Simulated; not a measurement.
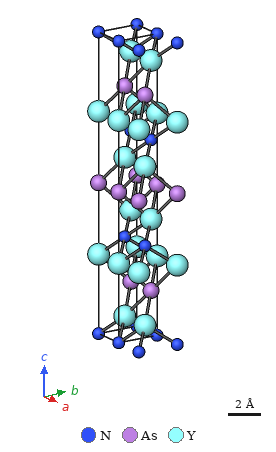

Crystalline Y2AsN (a generated structure, set up in R-3m), before the relaxation. A ball-and-stick model of the conventional cell (3 times the calculation's cell), repeated 2 × 1 × 1 with one cell outlined, seen slightly off an axis. Lengths and directions refer to the drawn axes.

These are results of an electronic-structure code, DFT, r2SCAN, plane waves, PAW, not measurements.

Input file:
```yaml
crystal:
  lattice:
    - [1.8638745785, 1.0761084896, 6.3893439133]
    - [-1.8638745785, 1.0761084896, 6.3893439133]
    - [0.0, -2.1522169792, 6.3893439133]
  atoms:
    - { symbol: "N", position: [1.0, 0.0, 0.0] }
    - { symbol: As, position: [0.5, 0.5, 0.5] }
    - { symbol: "Y", position: [0.2630742447, 0.2630742447, 0.2630742447] }
    - { symbol: "Y", position: [0.7369257553, 0.7369257553, 0.7369257553] }
kpoints:
  mp_grid: { grid: [8, 8, 8] }
hamiltonian:
  xc: r2scan
scf:
  occupations: { method: fermi_dirac, width: 0.02 }
relax:
  f_tol: 0.005
  cell: {}
output:
  write_density: true
  write_potential: true
  elf: true
  volumetric_format: npy
```

Run as
```bash
dft run input.yaml --threads 2 --pin off --max-ram 2211MiB --backend cpu --events-out ev --progress --plain --runs-dir out
```

> Predict the outcome.

Over 3 accepted moves (5 points after the start) the energy falls by 1.1 meV per atom. The largest force component goes from 0.19 to 0.00014 eV/Å. The pressure goes from −0.42 to 0.00 GPa. The line search rejected the trial step at point 1 of the run. The SCF was repeated once at an unchanged geometry on a basis and grid sized afresh for the cell, which shifted the energy by less than 0.05 meV per atom at most. The largest moves relative to the cell, 0.011 Å, are those of Y3 and Y4. Y4 goes along +c. N and As stay in place. The drawn cell changes as follows: a = b 3.728 → 3.737 Å (+0.2 %), c 19.168 → 19.027 Å (−0.7 %); the volume changes by −0.3 %. Some distances before and after: As2–Y3 2.837 → 2.825 Å, N1–Y3 2.539 → 2.544 Å, Y3–Y4 3.448 → 3.452 Å. The space group stays R-3m (No. 166). The run took roughly 3 core-minutes on a shared host.

Step by step:

```csv
step,"E − E(0), meV/atom","largest force component, eV/Å","pressure, GPa","volume, Å³/atom",note
0,0.00,0.1879,-0.42,19.223,
1,5.41,0.6582,1.29,19.032,rejected
2,-1.04,0.0512,-0.05,19.180,
3,-1.05,0.0458,0.03,19.169,
4,-1.09,0.0002,0.00,19.173,
5,-1.08,0.0001,0.00,19.173,"same geometry, new basis"
```

The structure at the end:

```xyz
4
Lattice="1.8683 1.0787 6.3423 -1.8683 1.0787 6.3423 0.0000 -2.1574 6.3423" Properties=species:S:1:pos:R:3 pbc="T T T"
N     0.0000   -2.1574    6.3423
As    0.0000    0.0000    9.5135
Y     0.0000    0.0000    4.9948
Y     0.0000    0.0000   14.0322
```
